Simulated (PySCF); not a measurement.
# C$_{5}$H$_{6}$N, charge +1, SMILES `c1cc[nH+]cc1`: electronic structure

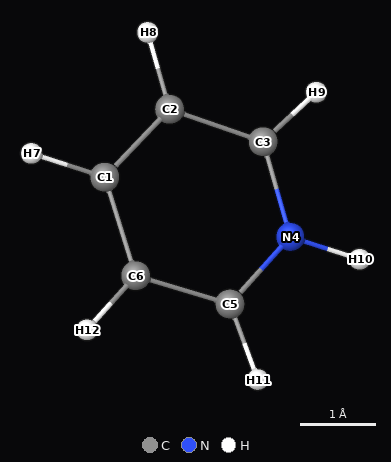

The molecule, with its atoms numbered as below. No frequency check shows the geometry to be a minimum.

Geometry (Å), atoms numbered from 1:

```
C1       1.4154   -0.0065    0.0000
C2       0.7079   -1.2046    0.0000
C3      -0.6722   -1.1690    0.0000
N4      -1.3093    0.0060    0.0000
C5      -0.6610    1.1754    0.0000
C6       0.7194    1.1978    0.0000
H7       2.4949   -0.0115    0.0000
H8       1.2212   -2.1531    0.0000
H9      -1.2710   -2.0681    0.0000
H10     -2.3281    0.0106    0.0000
H11     -1.2511    2.0802    0.0000
H12      1.2418    2.1413    0.0000
```

Part 1: In an electric field

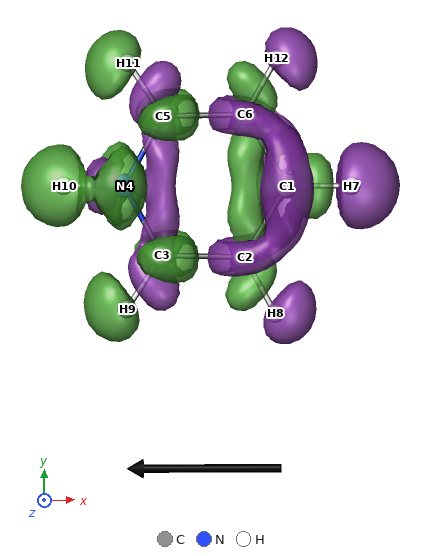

Change of the electron density in a uniform field of 0.41 V/Å along −x (arrow), surfaces at ±0.004 e/Å³ (purple: gain, green: loss).

Computed with PySCF, PBE0/6-311+G**, geometry: GFN2-xTB. The basis has diffuse s and p functions alone, which still leaves polarisabilities too small, most of all across bonds.

**What dipole is induced, and what polarisability does it imply?**

The induced dipole is 1.31 D (along the field); α along this axis, from the fields in both directions, is 64 bohr³ (9.5 Å³).

**Which atoms gain and lose the most charge?**

Electrons gather most on C1 (Hirshfeld charge changes by −0.020 e) and leave H10 most (+0.015 e); 0.114 electrons are displaced in all.

Part 2: Removing or adding an electron

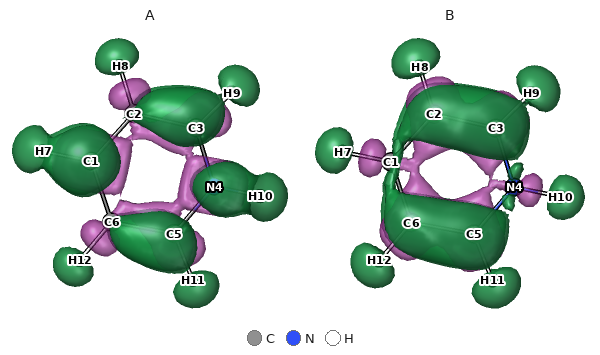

The two Fukui functions at ±0.02 e/Å³ (green positive, purple negative).

Computed with PySCF, B3LYP/def2-SVP, geometry: GFN2-xTB.

**Which panel is f⁻ (electron removed) and which f⁺ (electron added)?**

A is f⁺, B is f⁻. f⁻ (Hirshfeld-condensed) is largest on C3 and C5 (0.15 each) and C2 and C6 (0.14 each); the vertical ionisation energy is 15.61 eV. f⁺ (Hirshfeld-condensed) is largest on C1 (0.16), C3 and C5 (0.12 each) and N4 (0.11); the vertical electron affinity is 4.88 eV (the stability of the neutral species's solution wasn't checked; rough: the basis has no diffuse functions).

**What chemical potential and hardness follow from the two energies?**

μ = −(I + A)/2 = −10.24 eV and η = I − A = 10.73 eV.

Part 3: Localised orbitals

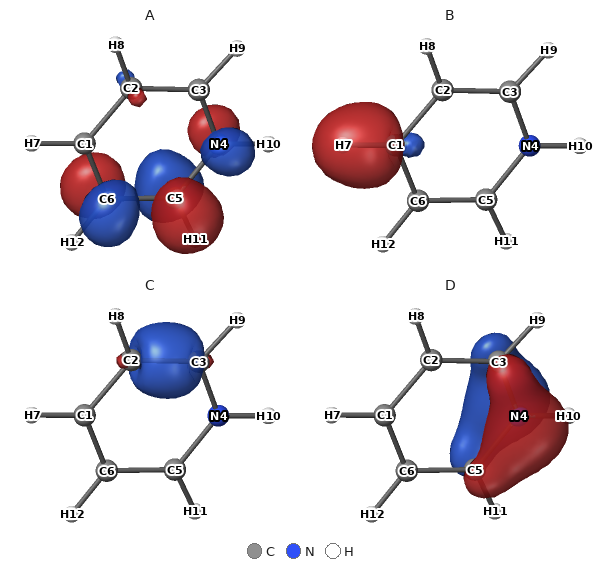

Intrinsic bond orbitals (IBO), occupied and valence-virtual; each surface holds about 70 % of the orbital's density. Energies are diagonal elements of the Fock matrix.

Method: LDA (SVWN)/cc-pVDZ; geometry: GFN2-xTB; program: PySCF.

**What does each orbital represent in a Lewis picture?**

By panel:
- A: delocalised π* orbital mainly over C5, C6 and N4 (C5 52 %, C6 29 %, N4 14 %; −5.8 eV)
- B: σ bond C1–H7 (C1 61 %, H7 38 %; −17.3 eV)
- C: σ bond C3–C2 (C3 51 %, C2 48 %; −21.2 eV)
- D: delocalised π orbital mainly over N4, C3 and C5 (N4 69 %, C3 13 %, C5 13 %; −15.7 eV)

**Which has the smallest and which the largest spatial spread?**

Smallest: C (0.76 Å); largest: A (1.37 Å).

**How do all the valence pairs divide up?**

15 pairs: 12 σ bonds and 3 delocalised π orbitals.

The PySCF runs shown took 43 s, 3 min and 12 s on 1 thread of Intel(R) Xeon(R) Platinum 8375C CPU @ 2.90GHz (Ice Lake), on a shared host.
